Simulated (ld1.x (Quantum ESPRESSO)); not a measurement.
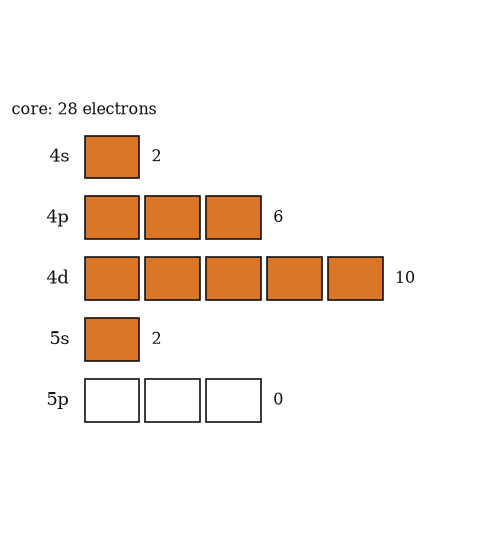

Figure 1. The valence shells of the reference configuration: a box for each of the 2l + 1 orbitals, shaded by the share of the shell that is filled, with the electron count at the right.

Pseudopotential generation: Cd (part 1 of 2)

System: cadmium (Cd, Z = 48), core [Ar] 3d10, reference valence 4s2 4p6 4d10 5s2 5p0, valence charge 20.
Method: TM semilocal potential, LDA (PZ), scalar-relativistic, made with ld1.x (Quantum ESPRESSO) 7.5.

**The input**
```
 &input
   title='Cd', zed=48., rel=1, dft='PZ', iswitch=3,
   config='[Kr] 4d10 5s2 5p0',
   nld=3, rlderiv=1.55, eminld=-10.0, emaxld=5.0, deld=0.04
 /
 &inputp
   pseudotype=1, tm=.true., lloc=1,
   nlcc=.false.,
   file_pseudopw='Cd.pp', file_wfcaegen='ae.wfc', file_wfcncgen='nc.wfc'
 /
3
4S  1  0   2.00   0.00  1.30  1.30  0.0
4D  3  2  10.00   0.00  1.40  1.40  0.0
4P  2  1   6.00   0.00  1.40  1.40  0.0
 &test
   configts(1)='4s2 4p6 4d10 5s2 5p0'
 /
```

**Input of the test run**
```
 &input
   title='Cd', zed=48., rel=1, dft='PZ', iswitch=2,
   config='[Kr] 4d10 5s2 5p0'
 /
 &test
   file_pseudo='Cd.pp', nconf=10,
   configts(1)='4s2 4p6 4d10 5s2 5p0',
   configts(2)='4s2 4p6 4d10 5s1 5p0',
   configts(3)='4s2 4p6 4d10 5s0 5p0',
   configts(4)='4s2 4p6 4d9 5s0 5p0',
   configts(5)='4s2 4p6 4d9 5s2 5p1',
   configts(6)='4s2 4p6 4d8 5s0 5p0',
   configts(7)='4s2 4p6 4d10 5s1 5p1',
   configts(8)='4s2 4p6 4d10 5s0 5p1',
   configts(9)='4s2 4p6 4d10 5s1 5p0', lsdts(9)=1,
   configts(10)='4s2 4p6 4d9 5s0 5p0', lsdts(10)=1
 /
```

Run as:
```bash
ld1.x < Cd.in > Cd.out
```

**Log**
```
     Program LD1 v.7.5
     --------------------------- All-electron run ----------------------------

     Cd
     scalar relativistic calculation

     atomic number is 48.00
     dft =PZ   lsd =0 sic =0 latt =0  beta=0.20 tr2=1.0E-14
     Exchange-correlation= PZ
                           (   1   1   0   0   0   0   0)
     mesh =1239 r(mesh) =  99.86297 a.u. xmin = -7.00 dx = 0.01250
     1 Ry =  13.60569312 eV, c = 137.03599908

     n l     nl                  e(Ry)          e(Ha)          e(eV)
     1 0     1S 1( 2.00)     -1947.2329      -973.6165    -26493.4535
     2 0     2S 1( 2.00)      -289.1580      -144.5790     -3934.1949
     2 1     2P 1( 6.00)      -259.6260      -129.8130     -3532.3916
     3 0     3S 1( 2.00)       -53.8567       -26.9283      -732.7574
     3 1     3P 1( 6.00)       -44.1687       -22.0843      -600.9454
     4 0     4S 1( 2.00)        -7.7793        -3.8896      -105.8426
     4 1     4P 1( 6.00)        -4.9234        -2.4617       -66.9860
     3 2     3D 1(10.00)       -28.9592       -14.4796      -394.0100
     4 2     4D 1(10.00)        -0.8743        -0.4372       -11.8957
     5 0     5S 1( 2.00)        -0.4381        -0.2191        -5.9613
     5 1     5P 1( 0.00)        -0.0978        -0.0489        -1.3302

     final scf error:  7.2E-15 reached in  24 iterations

     Etot =  -11179.219158 Ry,   -5589.609579 Ha, -152101.025213 eV

     Ekin =   11629.873110 Ry,    5814.936555 Ha,  158232.484588 eV
     Encl =  -27039.620360 Ry,  -13519.810180 Ha, -367892.776776 eV
     Eh   =    4528.931538 Ry,    2264.465769 Ha,   61619.252685 eV
     Exc  =    -298.403446 Ry,    -149.201723 Ha,   -4059.985710 eV

     normalization and overlap integrals

     s(1S/1S) =  1.000000  <r> =   0.0304  <r2> =    0.0013  r(max) =   0.0198
     s(2S/2S) =  1.000000  <r> =   0.1318  <r2> =    0.0205  r(max) =   0.1112
     s(2P/2P) =  1.000000  <r> =   0.1149  <r2> =    0.0161  r(max) =   0.0888
     s(3S/3S) =  1.000000  <r> =   0.3590  <r2> =    0.1474  r(max) =   0.3259
     s(3P/3P) =  1.000000  <r> =   0.3576  <r2> =    0.1484  r(max) =   0.3178
     s(4S/4S) =  1.000000  <r> =   0.8784  <r2> =    0.8751  r(max) =   0.7916
     s(4P/4P) =  1.000000  <r> =   0.9598  <r2> =    1.0568  r(max) =   0.8427
     s(3D/3D) =  1.000000  <r> =   0.3350  <r2> =    0.1335  r(max) =   0.2668
     s(4D/4D) =  1.000000  <r> =   1.2925  <r2> =    2.0445  r(max) =   0.9790
     s(5S/5S) =  1.000000  <r> =   2.8667  <r2> =    9.5110  r(max) =   2.3194
     s(5P/5P) =  1.000000  <r> =   4.3420  <r2> =   22.6485  r(max) =   3.2505

     ------------------------ End of All-electron run ------------------------

     --------------------- Generating NC pseudopotential ---------------------

      Generating local pot.: lloc=1, matching radius rcloc =   1.4000

      Wfc   4S  rcut= 1.289  Using Troullier-Martins method

      Wfc   4D  rcut= 1.389  Using Troullier-Martins method

     ------------------- End of pseudopotential generation -------------------

     --------------------------- All-electron run ----------------------------

     Cd
     scalar relativistic calculation

     atomic number is 48.00
     dft =PZ   lsd =0 sic =0 latt =0  beta=0.20 tr2=1.0E-14
     Exchange-correlation= PZ
                           (   1   1   0   0   0   0   0)
     mesh =1239 r(mesh) =  99.86297 a.u. xmin = -7.00 dx = 0.01250
     1 Ry =  13.60569312 eV, c = 137.03599908

     n l     nl                  e(Ry)          e(Ha)          e(eV)
     1 0     1S 1( 2.00)     -1947.2329      -973.6165    -26493.4535
     2 0     2S 1( 2.00)      -289.1580      -144.5790     -3934.1949
     2 1     2P 1( 6.00)      -259.6260      -129.8130     -3532.3916
     3 0     3S 1( 2.00)       -53.8567       -26.9283      -732.7574
     3 1     3P 1( 6.00)       -44.1687       -22.0843      -600.9454
     4 0     4S 1( 2.00)        -7.7793        -3.8896      -105.8426
     4 1     4P 1( 6.00)        -4.9234        -2.4617       -66.9860
     3 2     3D 1(10.00)       -28.9592       -14.4796      -394.0100
     4 2     4D 1(10.00)        -0.8743        -0.4372       -11.8957
     5 0     5S 1( 2.00)        -0.4381        -0.2191        -5.9613
     5 1     5P 1( 0.00)        -0.0978        -0.0489        -1.3302

     final scf error:  7.2E-15 reached in  24 iterations

     Etot =  -11179.219158 Ry,   -5589.609579 Ha, -152101.025213 eV

     Ekin =   11629.873110 Ry,    5814.936555 Ha,  158232.484588 eV
     Encl =  -27039.620360 Ry,  -13519.810180 Ha, -367892.776776 eV
     Eh   =    4528.931538 Ry,    2264.465769 Ha,   61619.252685 eV
     Exc  =    -298.403446 Ry,    -149.201723 Ha,   -4059.985710 eV

     normalization and overlap integrals

     s(1S/1S) =  1.000000  <r> =   0.0304  <r2> =    0.0013  r(max) =   0.0198
     s(2S/2S) =  1.000000  <r> =   0.1318  <r2> =    0.0205  r(max) =   0.1112
     s(2P/2P) =  1.000000  <r> =   0.1149  <r2> =    0.0161  r(max) =   0.0888
     s(3S/3S) =  1.000000  <r> =   0.3590  <r2> =    0.1474  r(max) =   0.3259
     s(3P/3P) =  1.000000  <r> =   0.3576  <r2> =    0.1484  r(max) =   0.3178
     s(4S/4S) =  1.000000  <r> =   0.8784  <r2> =    0.8751  r(max) =   0.7916
     s(4P/4P) =  1.000000  <r> =   0.9598  <r2> =    1.0568  r(max) =   0.8427
     s(3D/3D) =  1.000000  <r> =   0.3350  <r2> =    0.1335  r(max) =   0.2668
     s(4D/4D) =  1.000000  <r> =   1.2925  <r2> =    2.0445  r(max) =   0.9790
     s(5S/5S) =  1.000000  <r> =   2.8667  <r2> =    9.5110  r(max) =   2.3194
     s(5P/5P) =  1.000000  <r> =   4.3420  <r2> =   22.6485  r(max) =   3.2505

     ------------------------ End of All-electron run ------------------------

     Computing logarithmic derivative in   1.54507
     Computing logarithmic derivative in   1.54507
     Computing the partial wave expansion
     R is outside the sphere for l=    0 j= 0.00
       no projector for channel:   1
     R is outside the sphere for l=    2 j= 0.00

     ---------------------- Testing the pseudopotential ----------------------

     Cd
     scalar relativistic calculation

     atomic number is 48.00   valence charge is 20.00
     dft =PZ   lsd =0 sic =0 latt =0  beta=0.20 tr2=1.0E-14
     mesh =1239 r(mesh) =  99.86297 xmin = -7.00 dx = 0.01250

     n l     nl             e AE (Ry)        e PS (Ry)    De AE-PS (Ry)
     1 0     4S   1( 2.00)       -7.77929       -7.77929        0.00000
     2 1     4P   1( 6.00)       -4.92338       -4.92339        0.00001
     3 2     4D   1(10.00)       -0.87432       -0.87433        0.00001
     2 0     5S   1( 2.00)       -0.43815       -0.51371        0.07557  !
     3 1     5P   1( 0.00)       -0.09777       -0.10393        0.00616  !

     eps = 4.5E-15  iter = 18

     Etot =  -11179.219158 Ry,   -5589.609579 Ha, -152101.025213 eV
     Etotps =  -338.250822 Ry,    -169.125411 Ha,   -4602.136881 eV

     Ekin =     114.826397 Ry,      57.413198 Ha,    1562.292719 eV
     Encl =    -718.611584 Ry,    -359.305792 Ha,   -9777.208683 eV
     Ehrt =     292.834209 Ry,     146.417105 Ha,    3984.212388 eV
     Ecxc =     -30.070729 Ry,     -15.035365 Ha,    -409.133115 eV
     Epseu=       2.770885 Ry,       1.385442 Ha,      37.699811 eV

     ---------------------- End of pseudopotential test ----------------------
```

**Output of the test run (extracts)**
```
     ---------------------- Testing the pseudopotential ----------------------

     Cd
     scalar relativistic calculation

     atomic number is 48.00   valence charge is 20.00
     dft =PZ   lsd =0 sic =0 latt =0  beta=0.20 tr2=1.0E-14
     mesh =1239 r(mesh) =  99.86297 xmin = -7.00 dx = 0.01250

     n l     nl             e AE (Ry)        e PS (Ry)    De AE-PS (Ry)
     1 0     4S   1( 2.00)       -7.77929       -7.77929        0.00000
     2 1     4P   1( 6.00)       -4.92338       -4.92339        0.00001
     3 2     4D   1(10.00)       -0.87432       -0.87433        0.00001
     2 0     5S   1( 2.00)       -0.43815       -0.51371        0.07556  !
     3 1     5P   1( 0.00)       -0.09777       -0.10393        0.00616  !

     eps = 7.4E-15  iter = 15

     Etot =  -11179.219158 Ry,   -5589.609579 Ha, -152101.025213 eV
     Etotps =  -338.250815 Ry,    -169.125407 Ha,   -4602.136787 eV

     Ekin =     122.608969 Ry,      61.304485 Ha,    1668.180010 eV
     Encl =    -718.611584 Ry,    -359.305792 Ha,   -9777.208686 eV
     Ehrt =     292.834209 Ry,     146.417104 Ha,    3984.212379 eV
     Ecxc =     -30.070729 Ry,     -15.035365 Ha,    -409.133115 eV
     Epseu=      -5.011680 Ry,      -2.505840 Ha,     -68.187375 eV

     ---------------------- End of pseudopotential test ----------------------

     ---------------------- Testing the pseudopotential ----------------------

     Cd
     scalar relativistic calculation

     atomic number is 48.00   valence charge is 20.00
     dft =PZ   lsd =0 sic =0 latt =0  beta=0.20 tr2=1.0E-14
     mesh =1239 r(mesh) =  99.86297 xmin = -7.00 dx = 0.01250

     n l     nl             e AE (Ry)        e PS (Ry)    De AE-PS (Ry)
     1 0     4S   1( 2.00)       -8.43448       -8.48434        0.04986  !
     2 1     4P   1( 6.00)       -5.57948       -5.62756        0.04808  !
     3 2     4D   1(10.00)       -1.52467       -1.56785        0.04317  !
     2 0     5S   1( 1.00)       -0.98913       -1.10934        0.12021  !
     3 1     5P   1( 0.00)       -0.55977       -0.58860        0.02883  !

     eps = 8.5E-16  iter = 18

     Etot =  -11178.511514 Ry,   -5589.255757 Ha, -152091.397234 eV
     Etotps =  -337.445518 Ry,    -168.722759 Ha,   -4591.180161 eV
     dEtot_ae =       0.707643 Ry
     dEtot_ps =       0.805297 Ry,   Delta E=      -0.097654 Ry

     Ekin =     122.672608 Ry,      61.336304 Ha,    1669.045863 eV
     Encl =    -704.609773 Ry,    -352.304887 Ha,   -9586.704344 eV
     Ehrt =     279.228739 Ry,     139.614369 Ha,    3799.100528 eV
     Ecxc =     -29.580969 Ry,     -14.790485 Ha,    -402.469588 eV
     Epseu=      -5.156122 Ry,      -2.578061 Ha,     -70.152620 eV

     ---------------------- End of pseudopotential test ----------------------

     ---------------------- Testing the pseudopotential ----------------------

     Cd
     scalar relativistic calculation

     atomic number is 48.00   valence charge is 20.00
     dft =PZ   lsd =0 sic =0 latt =0  beta=0.20 tr2=1.0E-14
     mesh =1239 r(mesh) =  99.86297 xmin = -7.00 dx = 0.01250

     n l     nl             e AE (Ry)        e PS (Ry)    De AE-PS (Ry)
     1 0     4S   1( 2.00)       -9.17672       -9.28515        0.10843  !
     2 1     4P   1( 6.00)       -6.32228       -6.42582        0.10354  !
     3 2     4D   1(10.00)       -2.25686       -2.34808        0.09122  !
     2 0     5S   1( 0.00)       -1.59176       -1.76529        0.17353  !
     3 1     5P   1( 0.00)       -1.08233       -1.14311        0.06078  !

     eps = 5.2E-16  iter = 19

     Etot =  -11177.223819 Ry,   -5588.611909 Ha, -152073.877243 eV
     Etotps =  -336.011999 Ry,    -168.005999 Ha,   -4571.676141 eV
     dEtot_ae =       1.995339 Ry
     dEtot_ps =       2.238816 Ry,   Delta E=      -0.243477 Ry

     Ekin =     122.546094 Ry,      61.273047 Ha,    1667.324551 eV
     Encl =    -688.703529 Ry,    -344.351764 Ha,   -9370.288865 eV
     Ehrt =     264.547633 Ry,     132.273817 Ha,    3599.353916 eV
     Ecxc =     -29.041604 Ry,     -14.520802 Ha,    -395.131149 eV
     Epseu=      -5.360594 Ry,      -2.680297 Ha,     -72.934594 eV

     ---------------------- End of pseudopotential test ----------------------

     ---------------------- Testing the pseudopotential ----------------------

     Cd
     scalar relativistic calculation

     atomic number is 48.00   valence charge is 20.00
     dft =PZ   lsd =0 sic =0 latt =0  beta=0.20 tr2=1.0E-14
     mesh =1239 r(mesh) =  99.86297 xmin = -7.00 dx = 0.01250

     n l     nl             e AE (Ry)        e PS (Ry)    De AE-PS (Ry)
     1 0     4S   1( 2.00)      -10.39423      -10.51379        0.11956  !
     2 1     4P   1( 6.00)       -7.52246       -7.63710        0.11464  !
     3 2     4D   1( 9.00)       -3.38495       -3.48729        0.10234  !
     2 0     5S   1( 0.00)       -2.39505       -2.62504        0.22998  !
     3 1     5P   1( 0.00)       -1.78799       -1.87178        0.08379  !

     eps = 6.0E-15  iter = 21

     Etot =  -11174.412074 Ry,   -5587.206037 Ha, -152035.621508 eV
     Etotps =  -333.102801 Ry,    -166.551401 Ha,   -4532.094492 eV
     dEtot_ae =       4.807084 Ry
     dEtot_ps =       5.148014 Ry,   Delta E=      -0.340930 Ry

     Ekin =     119.464340 Ry,      59.732170 Ha,    1625.395146 eV
     Encl =    -663.235368 Ry,    -331.617684 Ha,   -9023.776881 eV
     Ehrt =     243.622627 Ry,     121.811313 Ha,    3314.654696 eV
     Ecxc =     -27.806771 Ry,     -13.903386 Ha,    -378.330394 eV
     Epseu=      -5.147629 Ry,      -2.573814 Ha,     -70.037058 eV

     ---------------------- End of pseudopotential test ----------------------

     ---------------------- Testing the pseudopotential ----------------------

     Cd
     scalar relativistic calculation

     atomic number is 48.00   valence charge is 20.00
     dft =PZ   lsd =0 sic =0 latt =0  beta=0.20 tr2=1.0E-14
     mesh =1239 r(mesh) =  99.86297 xmin = -7.00 dx = 0.01250

     n l     nl             e AE (Ry)        e PS (Ry)    De AE-PS (Ry)
     1 0     4S   1( 2.00)       -8.25441       -8.23745       -0.01695  !
     2 1     4P   1( 6.00)       -5.38427       -5.36955       -0.01473  !
     3 2     4D   1( 9.00)       -1.27538       -1.26454       -0.01084  !
     2 0     5S   1( 2.00)       -0.60735       -0.70586        0.09851  !
     3 1     5P   1( 1.00)       -0.19877       -0.21160        0.01283  !

     eps = 6.7E-15  iter = 21

     Etot =  -11178.293541 Ry,   -5589.146771 Ha, -152088.431562 eV
     Etotps =  -337.340034 Ry,    -168.670017 Ha,   -4589.744984 eV
     dEtot_ae =       0.925616 Ry
     dEtot_ps =       0.910781 Ry,   Delta E=       0.014836 Ry

     Ekin =     120.599572 Ry,      60.299786 Ha,    1640.840766 eV
     Encl =    -708.694629 Ry,    -354.347314 Ha,   -9642.281638 eV
     Ehrt =     284.884664 Ry,     142.442332 Ha,    3876.053314 eV
     Ecxc =     -29.403858 Ry,     -14.701929 Ha,    -400.059865 eV
     Epseu=      -4.725784 Ry,      -2.362892 Ha,     -64.297562 eV

     ---------------------- End of pseudopotential test ----------------------

     ---------------------- Testing the pseudopotential ----------------------

     Cd
     scalar relativistic calculation

     atomic number is 48.00   valence charge is 20.00
     dft =PZ   lsd =0 sic =0 latt =0  beta=0.20 tr2=1.0E-14
     mesh =1239 r(mesh) =  99.86297 xmin = -7.00 dx = 0.01250

     n l     nl             e AE (Ry)        e PS (Ry)    De AE-PS (Ry)
     1 0     4S   1( 2.00)      -11.71743      -11.84455        0.12712  !
     2 1     4P   1( 6.00)       -8.82386       -8.94611        0.12225  !
     3 2     4D   1( 8.00)       -4.61012       -4.72015        0.11003  !
     2 0     5S   1( 0.00)       -3.26790       -3.56361        0.29570  !
     3 1     5P   1( 0.00)       -2.57212       -2.68214        0.11002  !

     eps = 2.8E-15  iter = 25

     Etot =  -11170.422659 Ry,   -5585.211330 Ha, -151981.342757 eV
     Etotps =  -329.006293 Ry,    -164.503147 Ha,   -4476.358659 eV
     dEtot_ae =       8.796498 Ry
     dEtot_ps =       9.244522 Ry,   Delta E=      -0.448024 Ry

     Ekin =     115.487670 Ry,      57.743835 Ha,    1571.289801 eV
     Encl =    -635.452062 Ry,    -317.726031 Ha,   -8645.765754 eV
     Ehrt =     222.205562 Ry,     111.102781 Ha,    3023.260691 eV
     Ecxc =     -26.437234 Ry,     -13.218617 Ha,    -359.696889 eV
     Epseu=      -4.810230 Ry,      -2.405115 Ha,     -65.446507 eV

     ---------------------- End of pseudopotential test ----------------------

     ---------------------- Testing the pseudopotential ----------------------

     Cd
     scalar relativistic calculation

     atomic number is 48.00   valence charge is 20.00
     dft =PZ   lsd =0 sic =0 latt =0  beta=0.20 tr2=1.0E-14
     mesh =1239 r(mesh) =  99.86297 xmin = -7.00 dx = 0.01250

     n l     nl             e AE (Ry)        e PS (Ry)    De AE-PS (Ry)
     1 0     4S   1( 2.00)       -7.92174       -7.95483        0.03309  !
     2 1     4P   1( 6.00)       -5.06618       -5.09751        0.03133  !
     3 2     4D   1(10.00)       -1.01297       -1.03970        0.02673  !
     2 0     5S   1( 1.00)       -0.53081       -0.62781        0.09701  !
     3 1     5P   1( 1.00)       -0.16607       -0.18359        0.01753  !

     eps = 7.3E-15  iter = 24

     Etot =  -11178.867132 Ry,   -5589.433566 Ha, -152096.235654 eV
     Etotps =  -337.824640 Ry,    -168.912320 Ha,   -4596.338375 eV
     dEtot_ae =       0.352026 Ry
     dEtot_ps =       0.426175 Ry,   Delta E=      -0.074149 Ry

     Ekin =     122.837869 Ry,      61.418934 Ha,    1671.294348 eV
     Encl =    -715.181225 Ry,    -357.590612 Ha,   -9730.536274 eV
     Ehrt =     289.518711 Ry,     144.759356 Ha,    3939.102738 eV
     Ecxc =     -29.888312 Ry,     -14.944156 Ha,    -406.651207 eV
     Epseu=      -5.111682 Ry,      -2.555841 Ha,     -69.547979 eV

     ---------------------- End of pseudopotential test ----------------------

     ---------------------- Testing the pseudopotential ----------------------

     Cd
     scalar relativistic calculation

     atomic number is 48.00   valence charge is 20.00
     dft =PZ   lsd =0 sic =0 latt =0  beta=0.20 tr2=1.0E-14
     mesh =1239 r(mesh) =  99.86297 xmin = -7.00 dx = 0.01250

     n l     nl             e AE (Ry)        e PS (Ry)    De AE-PS (Ry)
     1 0     4S   1( 2.00)       -8.55305       -8.63880        0.08575  !
     2 1     4P   1( 6.00)       -5.69807       -5.77965        0.08158  !
     3 2     4D   1(10.00)       -1.63822       -1.70914        0.07092  !
     2 0     5S   1( 0.00)       -1.06454       -1.20544        0.14090  !
     3 1     5P   1( 1.00)       -0.62424       -0.66605        0.04181  !

     eps = 6.4E-15  iter = 21

     Etot =  -11178.077334 Ry,   -5589.038667 Ha, -152085.489909 eV
     Etotps =  -336.916389 Ry,    -168.458194 Ha,   -4583.980990 eV
     dEtot_ae =       1.141824 Ry
     dEtot_ps =       1.334426 Ry,   Delta E=      -0.192603 Ry

     Ekin =     122.889380 Ry,      61.444690 Ha,    1671.995190 eV
     Encl =    -701.590083 Ry,    -350.795042 Ha,   -9545.619373 eV
     Ehrt =     276.456003 Ry,     138.228002 Ha,    3761.375541 eV
     Ecxc =     -29.410504 Ry,     -14.705252 Ha,    -400.150288 eV
     Epseu=      -5.261184 Ry,      -2.630592 Ha,     -71.582060 eV

     ---------------------- End of pseudopotential test ----------------------
```

(Continued in part 2.) Outcome of the run: generated; the pseudo-atom misses its reference levels by up to 1.03 eV (5s, which has no pseudo-wave of its own).

The run behind this took 3.1 s (wall time) on one thread (processor not recorded).
